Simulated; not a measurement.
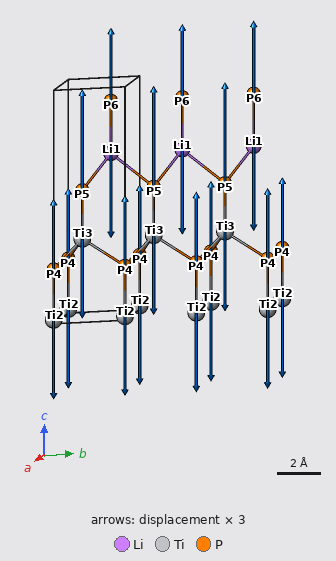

This is a relaxation of crystalline LiTi2P3 (built on the MnCd2Te3-156 type type). The starting structure is drawn; blue arrows show the displacements (the part carried along by the change of the cell is left out), magnified 3 times.

The picture is a ball-and-stick view of the cell of the calculation, repeated 1 × 3 × 1 with one cell outlined, seen slightly off an axis.

The calculation used an electronic-structure code, DFT, r2SCAN+rVV10, plane waves, PAW.

Input file:
```yaml
crystal:
  lattice:
    - [3.5472715113, -2.6e-09, 0.0]
    - [-1.7736357534, 3.0720272442, 0.0]
    - [0.0, 0.0, 11.111911863]
  atoms:
    - { symbol: Li, position: [0.3333333333, 0.6666666667, 0.6895262101] }
    - { symbol: Ti, position: [0.0, 0.0, 1.0170975688] }
    - { symbol: Ti, position: [0.6666666667, 0.3333333333, 0.3438180329] }
    - { symbol: P, position: [0.0, 0.0, 0.2333055952] }
    - { symbol: P, position: [0.6666666667, 0.3333333333, 0.5517252589] }
    - { symbol: P, position: [0.3333333333, 0.6666666667, 0.914527334] }
kpoints:
  mp_grid: { grid: [12, 12, 2] }
hamiltonian:
  xc: r2scan
  dispersion: rvv10
scf:
  occupations: { method: fermi_dirac, width: 0.03 }
relax:
  f_tol: 0.01
  cell: {}
  max_steps: 120
```

Command:
```bash
dft run input.yaml --threads 2 --pin off --max-ram 18432MiB --backend cpu --events-out ev --progress --plain --runs-dir out
```

### Describe the change and its energy.

Over 30 accepted moves (33 points after the start) the energy falls by 580 meV per atom. The largest force component goes from 0.16 to 0.0094 eV/Å. The pressure goes from 1.94 to −0.03 GPa. The line search rejected the trial steps at points 6, 7 of the run, counted from 0. At 1 point the geometry stayed and the basis and grid were re-selected for the new cell (energy shift of 0.6 meV per atom at most each time). The largest move relative to the cell is that of P5, 1.60 Å along +c. By element the largest moves are P 1.60 Å, Li 1.35 Å, Ti 1.27 Å. Cell: a = b 3.547 → 3.514 Å (−0.9 %), c 11.112 → 9.133 Å (−17.8 %). Volume −19.4 %. Some distances before and after: Ti2–P5 5.562 → 2.454 Å, Li1–P4 5.468 → 2.643 Å, Ti3–P6 5.191 → 2.518 Å, Ti3–P5 2.310 → 4.770 Å. New near contacts form: Li1–P4 (5.47 → 2.64 Å), Ti2–P5 (5.56 → 2.45 Å), Ti3–P6 (5.19 → 2.52 Å). Near contacts open: Li1–P6 (2.50 → 4.57 Å), Ti2–P4 (2.40 → 4.36 Å), Ti3–P5 (2.31 → 4.77 Å). Among the angles between lasting bonds that change: P6–Ti2–P6 98.4° → 88.5°, Ti2–P6–Ti2 98.4° → 88.5°, P4–Ti3–P4 95.9° → 91.4°. The space group (tolerance 0.01 Å) goes from P3m1 (No. 156) to P-3m1 (No. 164).

Run time: the r2SCAN+rVV10 relaxation behind this (6 atoms in its input) took 11 min of wall time on 2 threads of AMD EPYC 7R13 (Zen 3), with a peak memory of 0.94 GiB. The host was shared, so the time is rough. The program was a development build.
